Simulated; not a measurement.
## Run report: AlSiH7O, molecular dynamics (part 1 of 3)

System: AlSiH7O.
Method: RKS B3LYP-D4/6-31G*.

It belongs to a series of runs on one base structure; here: dynamics from the highest image of the converged band.

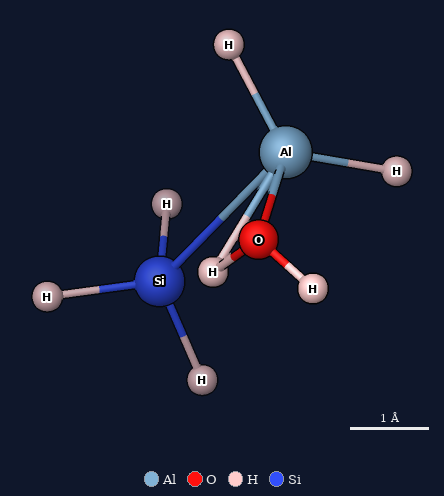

*The structure as given in the input (ball-and-stick view, seen at a tilt). Sticks mark near contacts.*

The input:
```yaml
crystal:
  periodic: [false, false, false]
  atoms:
    - { symbol: Al, position_ang: [0.157009, 0.152198, 0.09805] }
    - { symbol: O, position_ang: [-0.164566, -0.353093, 1.872736] }
    - { symbol: H, position_ang: [-1.075136, -0.625654, 2.082529] }
    - { symbol: H, position_ang: [1.640298, -0.116086, -0.370369] }
    - { symbol: H, position_ang: [-1.136416, 0.03428, -0.812744] }
    - { symbol: Si, position_ang: [0.073708, 2.662409, 1.078614] }
    - { symbol: H, position_ang: [1.039398, 3.243729, 2.052717] }
    - { symbol: H, position_ang: [0.539506, 3.080664, -0.283377] }
    - { symbol: H, position_ang: [-1.251197, 3.314015, 1.287603] }
    - { symbol: H, position_ang: [-0.137407, 0.903338, 1.773342] }
basis:
  gaussian: { orbitals: "6-31G*" }
hamiltonian:
  xc: b3lyp
  dispersion: d4
md:
  timestep: 0.5
  n_steps: 200
  ensemble: nve
  temperature: 100.0
  initial_velocities: maxwell_boltzmann
  seed: 8547
```

Run on 1 thread of Intel Xeon (Sapphire Rapids), 16 GiB of memory available, shared host.

Run as:
```bash
dft run input.yaml --threads 1 --pin off --max-ram 2048MiB --backend cpu --events-out ev --progress --plain --runs-dir out
```

Log:
```
Engine: dft, x86_64-unknown-linux-gnu
Functional definition: B3LYP
  parameter a0 = 0.2
  parameter ax = 0.72
  parameter ac = 0.81
  exchange = (1 - a0 - ax)*slater_x + ax*b88_x + a0*exact_x
  correlation = (1 - ac)*vwn_rpa_c + ac*lyp_c
718 factors; integrals over basis functions are off by at most 7.4e-4 eV
mean field evaluation 1: about -16630.8936 eV, gradient 4.7e1 eV
mean field evaluation 2: about -16621.5397 eV, gradient 8.5e1 eV
mean field evaluation 4: about -16634.7960 eV, gradient 1.9e0 eV
mean field evaluation 8: about -16634.8185 eV, gradient 3.9e-2 eV
mean field -16634.81852646 eV, -611.3183053625 hartree, gradient 4.6e-5 eV, S^2 0.000000; 0 other end points of the search recorded, 0 dependent functions left out
the calculation of the forces begins
reference -16634.81881190 eV, -611.3183158523 hartree; 21, 21 occupied and 46, 46 virtual orbitals, 718 factors
md step     0: t =     0.00 fs  T =   100.0 K  F+E_penalty+E_count = -16635.09033985 eV  E_kin = 0.103408 eV  conserved = -16634.98693185 eV  (23 SCF iters)
these checks for a lower state are left out or cut short: starts, cluster_reference, orbital_swaps, neighbouring_geometries, increment
718 factors; integrals over basis functions are off by at most 7.4e-4 eV
mean field evaluation 16: about -16634.8072 eV, gradient 3.6e-1 eV
mean field -16634.81751934 eV, -611.3182683514 hartree, gradient 1.8e-5 eV, S^2 0.000000; 0 other end points of the search recorded, 0 dependent functions left out
the calculation of the forces begins
reference -16634.81780481 eV, -611.3182788424 hartree; 21, 21 occupied and 46, 46 virtual orbitals, 718 factors
md step     1: t =     0.50 fs  T =    99.1 K  F+E_penalty+E_count = -16635.08935374 eV  E_kin = 0.102432 eV  conserved = -16634.98692139 eV  (22 SCF iters)
[... from here on the SCF iterations and repeated set-up lines of each step are left out, up to the last step ...]
md step     2: t =     1.00 fs  T =    96.2 K  F+E_penalty+E_count = -16635.08640615 eV  E_kin = 0.099512 eV  conserved = -16634.98689432 eV  (23 SCF iters)
md step     3: t =     1.50 fs  T =    91.9 K  F+E_penalty+E_count = -16635.08191951 eV  E_kin = 0.095064 eV  conserved = -16634.98685517 eV  (22 SCF iters)
md step     4: t =     2.00 fs  T =    86.7 K  F+E_penalty+E_count = -16635.07650884 eV  E_kin = 0.089699 eV  conserved = -16634.98680965 eV  (22 SCF iters)
md step     5: t =     2.50 fs  T =    81.4 K  F+E_penalty+E_count = -16635.07089312 eV  E_kin = 0.084129 eV  conserved = -16634.98676385 eV  (22 SCF iters)
md step     6: t =     3.00 fs  T =    76.5 K  F+E_penalty+E_count = -16635.06579769 eV  E_kin = 0.079074 eV  conserved = -16634.98672354 eV  (23 SCF iters)
md step     7: t =     3.50 fs  T =    72.7 K  F+E_penalty+E_count = -16635.06186214 eV  E_kin = 0.075169 eV  conserved = -16634.98669346 eV  (22 SCF iters)
md step     8: t =     4.00 fs  T =    70.5 K  F+E_penalty+E_count = -16635.05956676 eV  E_kin = 0.072891 eV  conserved = -16634.98667612 eV  (22 SCF iters)
md step     9: t =     4.50 fs  T =    70.1 K  F+E_penalty+E_count = -16635.05918996 eV  E_kin = 0.072518 eV  conserved = -16634.98667212 eV  (22 SCF iters)
md step    10: t =     5.00 fs  T =    71.7 K  F+E_penalty+E_count = -16635.06079998 eV  E_kin = 0.074120 eV  conserved = -16634.98667970 eV  (23 SCF iters)
md step    11: t =     5.50 fs  T =    75.0 K  F+E_penalty+E_count = -16635.06428320 eV  E_kin = 0.077588 eV  conserved = -16634.98669525 eV  (23 SCF iters)
md step    12: t =     6.00 fs  T =    80.0 K  F+E_penalty+E_count = -16635.06940276 eV  E_kin = 0.082689 eV  conserved = -16634.98671360 eV  (22 SCF iters)
md step    13: t =     6.50 fs  T =    86.2 K  F+E_penalty+E_count = -16635.07587990 eV  E_kin = 0.089151 eV  conserved = -16634.98672926 eV  (22 SCF iters)
md step    14: t =     7.00 fs  T =    93.6 K  F+E_penalty+E_count = -16635.08348399 eV  E_kin = 0.096747 eV  conserved = -16634.98673686 eV  (22 SCF iters)
md step    15: t =     7.50 fs  T =   101.9 K  F+E_penalty+E_count = -16635.09211922 eV  E_kin = 0.105387 eV  conserved = -16634.98673236 eV  (22 SCF iters)
md step    16: t =     8.00 fs  T =   111.4 K  F+E_penalty+E_count = -16635.10189211 eV  E_kin = 0.115178 eV  conserved = -16634.98671383 eV  (24 SCF iters)
md step    17: t =     8.50 fs  T =   122.3 K  F+E_penalty+E_count = -16635.11314610 eV  E_kin = 0.126464 eV  conserved = -16634.98668247 eV  (24 SCF iters)
md step    18: t =     9.00 fs  T =   135.2 K  F+E_penalty+E_count = -16635.12644823 eV  E_kin = 0.139805 eV  conserved = -16634.98664355 eV  (24 SCF iters)
md step    19: t =     9.50 fs  T =   150.8 K  F+E_penalty+E_count = -16635.14251528 eV  E_kin = 0.155909 eV  conserved = -16634.98660647 eV  (24 SCF iters)
md step    20: t =    10.00 fs  T =   169.7 K  F+E_penalty+E_count = -16635.16207245 eV  E_kin = 0.175487 eV  conserved = -16634.98658584 eV  (26 SCF iters)
md step    21: t =    10.50 fs  T =   192.5 K  F+E_penalty+E_count = -16635.18564090 eV  E_kin = 0.199041 eV  conserved = -16634.98660026 eV  (24 SCF iters)
md step    22: t =    11.00 fs  T =   219.1 K  F+E_penalty+E_count = -16635.21326799 eV  E_kin = 0.226598 eV  conserved = -16634.98667046 eV  (24 SCF iters)
md step    23: t =    11.50 fs  T =   248.9 K  F+E_penalty+E_count = -16635.24423140 eV  E_kin = 0.257416 eV  conserved = -16634.98681529 eV  (24 SCF iters, 3 dispersion substeps)
md step    24: t =    12.00 fs  T =   280.2 K  F+E_penalty+E_count = -16635.27678337 eV  E_kin = 0.289739 eV  conserved = -16634.98704473 eV  (24 SCF iters, 3 dispersion substeps)
md step    25: t =    12.50 fs  T =   310.1 K  F+E_penalty+E_count = -16635.30804163 eV  E_kin = 0.320694 eV  conserved = -16634.98734796 eV  (24 SCF iters, 3 dispersion substeps)
md step    26: t =    13.00 fs  T =   335.1 K  F+E_penalty+E_count = -16635.33418880 eV  E_kin = 0.346507 eV  conserved = -16634.98768197 eV  (24 SCF iters, 3 dispersion substeps)
md step    27: t =    13.50 fs  T =   351.2 K  F+E_penalty+E_count = -16635.35115243 eV  E_kin = 0.363189 eV  conserved = -16634.98796354 eV  (24 SCF iters, 3 dispersion substeps)
md step    28: t =    14.00 fs  T =   355.7 K  F+E_penalty+E_count = -16635.35587032 eV  E_kin = 0.367795 eV  conserved = -16634.98807499 eV  (24 SCF iters, 3 dispersion substeps)
md step    29: t =    14.50 fs  T =   348.2 K  F+E_penalty+E_count = -16635.34799933 eV  E_kin = 0.360096 eV  conserved = -16634.98790362 eV  (24 SCF iters, 3 dispersion substeps)
md step    30: t =    15.00 fs  T =   332.7 K  F+E_penalty+E_count = -16635.33145298 eV  E_kin = 0.344037 eV  conserved = -16634.98741597 eV  (24 SCF iters, 3 dispersion substeps)
md step    31: t =    15.50 fs  T =   317.2 K  F+E_penalty+E_count = -16635.31469467 eV  E_kin = 0.327964 eV  conserved = -16634.98673024 eV  (24 SCF iters, 3 dispersion substeps)
md step    32: t =    16.00 fs  T =   312.0 K  F+E_penalty+E_count = -16635.30878530 eV  E_kin = 0.322665 eV  conserved = -16634.98612031 eV  (23 SCF iters, 3 dispersion substeps)
md step    33: t =    16.50 fs  T =   326.2 K  F+E_penalty+E_count = -16635.32323845 eV  E_kin = 0.337344 eV  conserved = -16634.98589409 eV  (21 SCF iters, 3 dispersion substeps)
md step    34: t =    17.00 fs  T =   362.9 K  F+E_penalty+E_count = -16635.36149736 eV  E_kin = 0.375294 eV  conserved = -16634.98620303 eV  (21 SCF iters, 3 dispersion substeps)
md step    35: t =    17.50 fs  T =   417.6 K  F+E_penalty+E_count = -16635.41877654 eV  E_kin = 0.431847 eV  conserved = -16634.98692942 eV  (21 SCF iters, 3 dispersion substeps)
md step    36: t =    18.00 fs  T =   479.7 K  F+E_penalty+E_count = -16635.48381770 eV  E_kin = 0.496052 eV  conserved = -16634.98776526 eV  (23 SCF iters, 3 dispersion substeps)
md step    37: t =    18.50 fs  T =   536.8 K  F+E_penalty+E_count = -16635.54347660 eV  E_kin = 0.555076 eV  conserved = -16634.98840043 eV  (23 SCF iters, 3 dispersion substeps)
md step    38: t =    19.00 fs  T =   579.0 K  F+E_penalty+E_count = -16635.58743293 eV  E_kin = 0.598765 eV  conserved = -16634.98866814 eV  (23 SCF iters, 3 dispersion substeps)
md step    39: t =    19.50 fs  T =   601.8 K  F+E_penalty+E_count = -16635.61086223 eV  E_kin = 0.622293 eV  conserved = -16634.98856893 eV  (22 SCF iters, 3 dispersion substeps)
md step    40: t =    20.00 fs  T =   605.8 K  F+E_penalty+E_count = -16635.61462519 eV  E_kin = 0.626418 eV  conserved = -16634.98820713 eV  (23 SCF iters, 3 dispersion substeps)
md step    41: t =    20.50 fs  T =   595.8 K  F+E_penalty+E_count = -16635.60380690 eV  E_kin = 0.616089 eV  conserved = -16634.98771798 eV  (22 SCF iters, 3 dispersion substeps)
md step    42: t =    21.00 fs  T =   578.7 K  F+E_penalty+E_count = -16635.58568845 eV  E_kin = 0.598469 eV  conserved = -16634.98721959 eV  (22 SCF iters, 3 dispersion substeps)
md step    43: t =    21.50 fs  T =   562.0 K  F+E_penalty+E_count = -16635.56789823 eV  E_kin = 0.581103 eV  conserved = -16634.98679502 eV  (25 SCF iters, 3 dispersion substeps)
md step    44: t =    22.00 fs  T =   551.8 K  F+E_penalty+E_count = -16635.55705652 eV  E_kin = 0.570564 eV  conserved = -16634.98649257 eV  (22 SCF iters, 3 dispersion substeps)
md step    45: t =    22.50 fs  T =   552.8 K  F+E_penalty+E_count = -16635.55795206 eV  E_kin = 0.571620 eV  conserved = -16634.98633204 eV  (21 SCF iters, 3 dispersion substeps)
md step    46: t =    23.00 fs  T =   567.5 K  F+E_penalty+E_count = -16635.57317482 eV  E_kin = 0.586863 eV  conserved = -16634.98631149 eV  (22 SCF iters, 3 dispersion substeps)
md step    47: t =    23.50 fs  T =   596.4 K  F+E_penalty+E_count = -16635.60309371 eV  E_kin = 0.616678 eV  conserved = -16634.98641589 eV  (22 SCF iters, 3 dispersion substeps)
md step    48: t =    24.00 fs  T =   637.7 K  F+E_penalty+E_count = -16635.64605605 eV  E_kin = 0.659431 eV  conserved = -16634.98662472 eV  (23 SCF iters, 3 dispersion substeps)
md step    49: t =    24.50 fs  T =   688.3 K  F+E_penalty+E_count = -16635.69870366 eV  E_kin = 0.711788 eV  conserved = -16634.98691569 eV  (23 SCF iters, 3 dispersion substeps)
md step    50: t =    25.00 fs  T =   743.7 K  F+E_penalty+E_count = -16635.75634550 eV  E_kin = 0.769083 eV  conserved = -16634.98726237 eV  (24 SCF iters, 3 dispersion substeps)
md step    51: t =    25.50 fs  T =   798.6 K  F+E_penalty+E_count = -16635.81340075 eV  E_kin = 0.825769 eV  conserved = -16634.98763150 eV  (24 SCF iters, 3 dispersion substeps)
md step    52: t =    26.00 fs  T =   847.1 K  F+E_penalty+E_count = -16635.86397663 eV  E_kin = 0.876003 eV  conserved = -16634.98797391 eV  (24 SCF iters, 3 dispersion substeps)
md step    53: t =    26.50 fs  T =   884.3 K  F+E_penalty+E_count = -16635.90268075 eV  E_kin = 0.914459 eV  conserved = -16634.98822176 eV  (23 SCF iters, 3 dispersion substeps)
md step    54: t =    27.00 fs  T =   906.5 K  F+E_penalty+E_count = -16635.92569238 eV  E_kin = 0.937395 eV  conserved = -16634.98829707 eV  (22 SCF iters, 3 dispersion substeps)
md step    55: t =    27.50 fs  T =   912.7 K  F+E_penalty+E_count = -16635.93194359 eV  E_kin = 0.943806 eV  conserved = -16634.98813713 eV  (22 SCF iters, 3 dispersion substeps)
md step    56: t =    28.00 fs  T =   905.4 K  F+E_penalty+E_count = -16635.92401332 eV  E_kin = 0.936277 eV  conserved = -16634.98773590 eV  (23 SCF iters, 3 dispersion substeps)
md step    57: t =    28.50 fs  T =   890.6 K  F+E_penalty+E_count = -16635.90813649 eV  E_kin = 0.920958 eV  conserved = -16634.98717857 eV  (22 SCF iters, 3 dispersion substeps)
md step    58: t =    29.00 fs  T =   876.3 K  F+E_penalty+E_count = -16635.89284579 eV  E_kin = 0.906208 eV  conserved = -16634.98663807 eV  (22 SCF iters, 3 dispersion substeps)
md step    59: t =    29.50 fs  T =   870.4 K  F+E_penalty+E_count = -16635.88635707 eV  E_kin = 0.900049 eV  conserved = -16634.98630799 eV  (22 SCF iters, 3 dispersion substeps)
md step    60: t =    30.00 fs  T =   877.5 K  F+E_penalty+E_count = -16635.89368263 eV  E_kin = 0.907378 eV  conserved = -16634.98630447 eV  (23 SCF iters, 3 dispersion substeps)
md step    61: t =    30.50 fs  T =   897.7 K  F+E_penalty+E_count = -16635.91490458 eV  E_kin = 0.928304 eV  conserved = -16634.98660038 eV  (23 SCF iters, 3 dispersion substeps)
md step    62: t =    31.00 fs  T =   926.9 K  F+E_penalty+E_count = -16635.94554308 eV  E_kin = 0.958496 eV  conserved = -16634.98704689 eV  (23 SCF iters, 3 dispersion substeps)
md step    63: t =    31.50 fs  T =   958.6 K  F+E_penalty+E_count = -16635.97872384 eV  E_kin = 0.991261 eV  conserved = -16634.98746283 eV  (22 SCF iters, 3 dispersion substeps)
md step    64: t =    32.00 fs  T =   986.5 K  F+E_penalty+E_count = -16636.00787704 eV  E_kin = 1.020156 eV  conserved = -16634.98772141 eV  (22 SCF iters, 3 dispersion substeps)
md step    65: t =    32.50 fs  T =  1006.6 K  F+E_penalty+E_count = -16636.02869103 eV  E_kin = 1.040906 eV  conserved = -16634.98778537 eV  (22 SCF iters, 3 dispersion substeps)
md step    66: t =    33.00 fs  T =  1017.4 K  F+E_penalty+E_count = -16636.03977008 eV  E_kin = 1.052080 eV  conserved = -16634.98768970 eV  (24 SCF iters, 3 dispersion substeps)
md step    67: t =    33.50 fs  T =  1019.9 K  F+E_penalty+E_count = -16636.04220897 eV  E_kin = 1.054710 eV  conserved = -16634.98749921 eV  (24 SCF iters, 3 dispersion substeps)
md step    68: t =    34.00 fs  T =  1016.7 K  F+E_penalty+E_count = -16636.03865762 eV  E_kin = 1.051381 eV  conserved = -16634.98727678 eV  (24 SCF iters, 3 dispersion substeps)
md step    69: t =    34.50 fs  T =  1010.9 K  F+E_penalty+E_count = -16636.03237024 eV  E_kin = 1.045304 eV  conserved = -16634.98706650 eV  (24 SCF iters, 3 dispersion substeps)
md step    70: t =    35.00 fs  T =  1005.4 K  F+E_penalty+E_count = -16636.02650722 eV  E_kin = 1.039615 eV  conserved = -16634.98689225 eV  (22 SCF iters, 3 dispersion substeps)
md step    71: t =    35.50 fs  T =  1002.8 K  F+E_penalty+E_count = -16636.02373900 eV  E_kin = 1.036978 eV  conserved = -16634.98676118 eV  (22 SCF iters, 3 dispersion substeps)
md step    72: t =    36.00 fs  T =  1005.2 K  F+E_penalty+E_count = -16636.02609222 eV  E_kin = 1.039419 eV  conserved = -16634.98667346 eV  (22 SCF iters, 3 dispersion substeps)
md step    73: t =    36.50 fs  T =  1013.8 K  F+E_penalty+E_count = -16636.03492589 eV  E_kin = 1.048300 eV  conserved = -16634.98662595 eV  (22 SCF iters, 3 dispersion substeps)
md step    74: t =    37.00 fs  T =  1029.3 K  F+E_penalty+E_count = -16636.05095618 eV  E_kin = 1.064338 eV  conserved = -16634.98661787 eV  (21 SCF iters, 3 dispersion substeps)
md step    75: t =    37.50 fs  T =  1051.8 K  F+E_penalty+E_count = -16636.07426383 eV  E_kin = 1.087613 eV  conserved = -16634.98665061 eV  (22 SCF iters, 3 dispersion substeps)
md step    76: t =    38.00 fs  T =  1080.7 K  F+E_penalty+E_count = -16636.10426739 eV  E_kin = 1.117539 eV  conserved = -16634.98672874 eV  (22 SCF iters, 3 dispersion substeps)
md step    77: t =    38.50 fs  T =  1114.8 K  F+E_penalty+E_count = -16636.13966406 eV  E_kin = 1.152807 eV  conserved = -16634.98685730 eV  (22 SCF iters, 3 dispersion substeps)
md step    78: t =    39.00 fs  T =  1152.1 K  F+E_penalty+E_count = -16636.17837339 eV  E_kin = 1.191336 eV  conserved = -16634.98703786 eV  (22 SCF iters, 3 dispersion substeps)
md step    79: t =    39.50 fs  T =  1189.7 K  F+E_penalty+E_count = -16636.21753854 eV  E_kin = 1.230274 eV  conserved = -16634.98726465 eV  (23 SCF iters, 3 dispersion substeps)
md step    80: t =    40.00 fs  T =  1224.4 K  F+E_penalty+E_count = -16636.25365219 eV  E_kin = 1.266134 eV  conserved = -16634.98751852 eV  (22 SCF iters, 3 dispersion substeps)
md step    81: t =    40.50 fs  T =  1252.4 K  F+E_penalty+E_count = -16636.28288708 eV  E_kin = 1.295123 eV  conserved = -16634.98776370 eV  (22 SCF iters, 3 dispersion substeps)
md step    82: t =    41.00 fs  T =  1270.4 K  F+E_penalty+E_count = -16636.30168577 eV  E_kin = 1.313740 eV  conserved = -16634.98794569 eV  (23 SCF iters, 3 dispersion substeps)
md step    83: t =    41.50 fs  T =  1276.1 K  F+E_penalty+E_count = -16636.30761088 eV  E_kin = 1.319611 eV  conserved = -16634.98799939 eV  (23 SCF iters, 3 dispersion substeps)
md step    84: t =    42.00 fs  T =  1269.2 K  F+E_penalty+E_count = -16636.30031722 eV  E_kin = 1.312447 eV  conserved = -16634.98787008 eV  (22 SCF iters, 3 dispersion substeps)
md step    85: t =    42.50 fs  T =  1252.1 K  F+E_penalty+E_count = -16636.28231373 eV  E_kin = 1.294766 eV  conserved = -16634.98754748 eV  (23 SCF iters, 3 dispersion substeps)
md step    86: t =    43.00 fs  T =  1230.0 K  F+E_penalty+E_count = -16636.25902315 eV  E_kin = 1.271928 eV  conserved = -16634.98709483 eV  (23 SCF iters, 3 dispersion substeps)
md step    87: t =    43.50 fs  T =  1209.9 K  F+E_penalty+E_count = -16636.23773137 eV  E_kin = 1.251083 eV  conserved = -16634.98664862 eV  (21 SCF iters, 3 dispersion substeps)
md step    88: t =    44.00 fs  T =  1198.3 K  F+E_penalty+E_count = -16636.22547118 eV  E_kin = 1.239100 eV  conserved = -16634.98637126 eV  (24 SCF iters, 3 dispersion substeps)
md step    89: t =    44.50 fs  T =  1199.3 K  F+E_penalty+E_count = -16636.22657386 eV  E_kin = 1.240204 eV  conserved = -16634.98637004 eV  (20 SCF iters, 3 dispersion substeps)
md step    90: t =    45.00 fs  T =  1213.1 K  F+E_penalty+E_count = -16636.24107152 eV  E_kin = 1.254436 eV  conserved = -16634.98663581 eV  (21 SCF iters, 3 dispersion substeps)
md step    91: t =    45.50 fs  T =  1235.7 K  F+E_penalty+E_count = -16636.26482629 eV  E_kin = 1.277776 eV  conserved = -16634.98705009 eV  (22 SCF iters, 3 dispersion substeps)
md step    92: t =    46.00 fs  T =  1260.9 K  F+E_penalty+E_count = -16636.29128928 eV  E_kin = 1.303835 eV  conserved = -16634.98745387 eV  (22 SCF iters, 3 dispersion substeps)
md step    93: t =    46.50 fs  T =  1282.5 K  F+E_penalty+E_count = -16636.31389917 eV  E_kin = 1.326173 eV  conserved = -16634.98772606 eV  (22 SCF iters, 3 dispersion substeps)
md step    94: t =    47.00 fs  T =  1296.0 K  F+E_penalty+E_count = -16636.32797331 eV  E_kin = 1.340153 eV  conserved = -16634.98782078 eV  (23 SCF iters, 3 dispersion substeps)
md step    95: t =    47.50 fs  T =  1299.4 K  F+E_penalty+E_count = -16636.33149494 eV  E_kin = 1.343734 eV  conserved = -16634.98776090 eV  (23 SCF iters, 3 dispersion substeps)
md step    96: t =    48.00 fs  T =  1293.2 K  F+E_penalty+E_count = -16636.32487334 eV  E_kin = 1.337271 eV  conserved = -16634.98760239 eV  (22 SCF iters, 3 dispersion substeps)
md step    97: t =    48.50 fs  T =  1279.2 K  F+E_penalty+E_count = -16636.31015331 eV  E_kin = 1.322750 eV  conserved = -16634.98740357 eV  (23 SCF iters, 3 dispersion substeps)
md step    98: t =    49.00 fs  T =  1260.0 K  F+E_penalty+E_count = -16636.29014410 eV  E_kin = 1.302938 eV  conserved = -16634.98720660 eV  (22 SCF iters, 3 dispersion substeps)
md step    99: t =    49.50 fs  T =  1238.5 K  F+E_penalty+E_count = -16636.26775355 eV  E_kin = 1.280719 eV  conserved = -16634.98703503 eV  (22 SCF iters, 3 dispersion substeps)
md step   100: t =    50.00 fs  T =  1217.2 K  F+E_penalty+E_count = -16636.24559959 eV  E_kin = 1.258704 eV  conserved = -16634.98689548 eV  (22 SCF iters, 3 dispersion substeps)
md step   101: t =    50.50 fs  T =  1198.2 K  F+E_penalty+E_count = -16636.22585996 eV  E_kin = 1.239073 eV  conserved = -16634.98678735 eV  (22 SCF iters, 3 dispersion substeps)
md step   102: t =    51.00 fs  T =  1183.2 K  F+E_penalty+E_count = -16636.21025458 eV  E_kin = 1.223548 eV  conserved = -16634.98670677 eV  (21 SCF iters, 3 dispersion substeps)
md step   103: t =    51.50 fs  T =  1173.4 K  F+E_penalty+E_count = -16636.20007874 eV  E_kin = 1.213427 eV  conserved = -16634.98665167 eV  (21 SCF iters, 3 dispersion substeps)
md step   104: t =    52.00 fs  T =  1169.7 K  F+E_penalty+E_count = -16636.19621990 eV  E_kin = 1.209596 eV  conserved = -16634.98662363 eV  (21 SCF iters, 3 dispersion substeps)
```

Cost: the B3LYP-D4/6-31G* dynamics run behind this (10 atoms in its input) needed 6.3 min (wall time) on one thread of Intel Xeon Platinum 8488C (Sapphire Rapids). The machine was shared with other jobs. The program was a development build.
